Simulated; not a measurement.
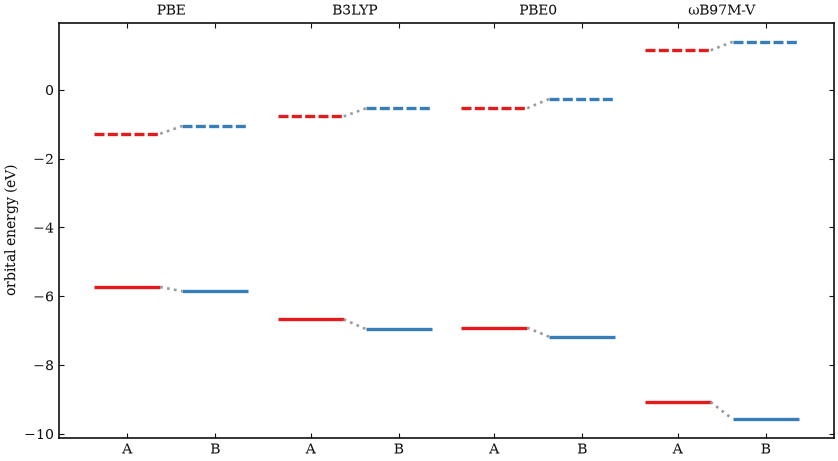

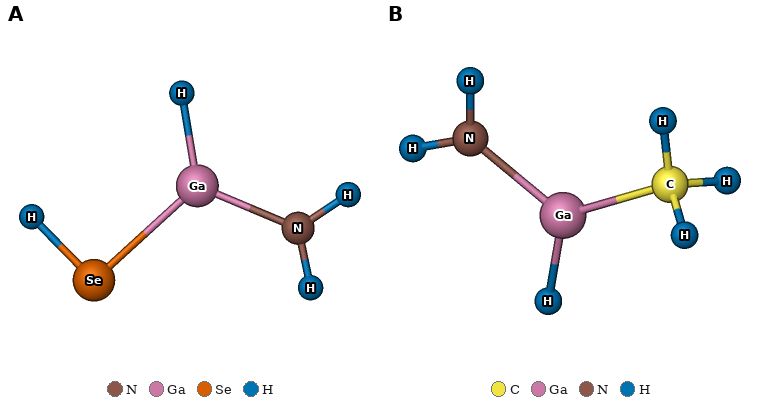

One change: A, GaNH₄Se (SMILES [NH2][GaH][SeH]), becomes B, CH₆GaN (SMILES [CH3][GaH][NH2]). SeH on Ga is replaced by CH₃. HOMO (solid) and LUMO (dashed) computed in def2-TZVPP at PBE0-D4/def2-TZVP geometries, both minima by their frequencies, gas phase. Empty levels above zero depend strongly on the basis.

What does the change do to HOMO and LUMO?

Answer. PBE: the HOMO falls by 0.12 eV, the LUMO rises by 0.23 eV, and the separation goes from 4.46 to 4.80 eV. B3LYP: the HOMO falls by 0.28 eV, the LUMO rises by 0.23 eV, and the separation goes from 5.90 to 6.41 eV. PBE0: the HOMO falls by 0.26 eV, the LUMO rises by 0.27 eV, and the separation goes from 6.38 to 6.92 eV. ωB97M-V: the HOMO falls by 0.50 eV, the LUMO rises by 0.25 eV, and the separation goes from 10.23 to 10.97 eV.

Do the functionals agree on the effect?

Answer. They agree on the direction for both levels; the HOMO shift lies between −0.50 and −0.12 eV and the LUMO shift between 0.23 and 0.27 eV, while the separations themselves differ by up to 6.2 eV between functionals.
